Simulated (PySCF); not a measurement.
```xyz
14
charge -1, multiplicity 1
C    -2.9079   -0.7861    0.5021
S    -1.3472   -0.7567    0.0528
O    -0.7517   -2.0484    0.4188
O    -1.3704   -0.4871   -1.4426
O    -0.2186    0.2296    0.6835
C     0.8345    0.1464   -0.3449
C     2.1784    0.9163   -0.0018
H    -2.9234   -1.6674    1.4633
H    -3.2319    0.2975    0.8425
H     1.1700   -0.9676   -0.3723
H     0.2965    0.3894   -1.3617
H     2.1050    2.0714    0.0271
H     2.8999    0.7242    0.9519
H     2.7952    0.7304   -1.0370
```

Geometry: a distorted geometry made from a computed GFN2-xTB structure, not a minimum.

Work out the structure from the coordinates.

Formula C3H7O3S(-). As SMILES it reads `[CH2-]S(=O)(=O)OCC`. It has no ring. Coordination, clear cases only: 1 C trigonal pyramidal; 1 O bent; 1 C tetrahedral.

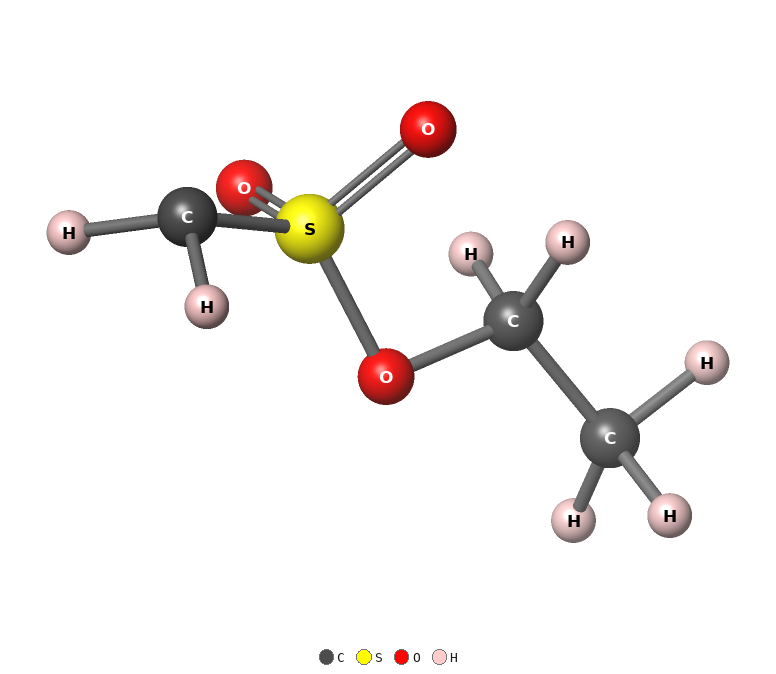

Time and hardware: the TDDFT wB97X-D/def2-SVPD run behind this (14 atoms in its input) needed 66 s (wall time) on one thread (processor not recorded).
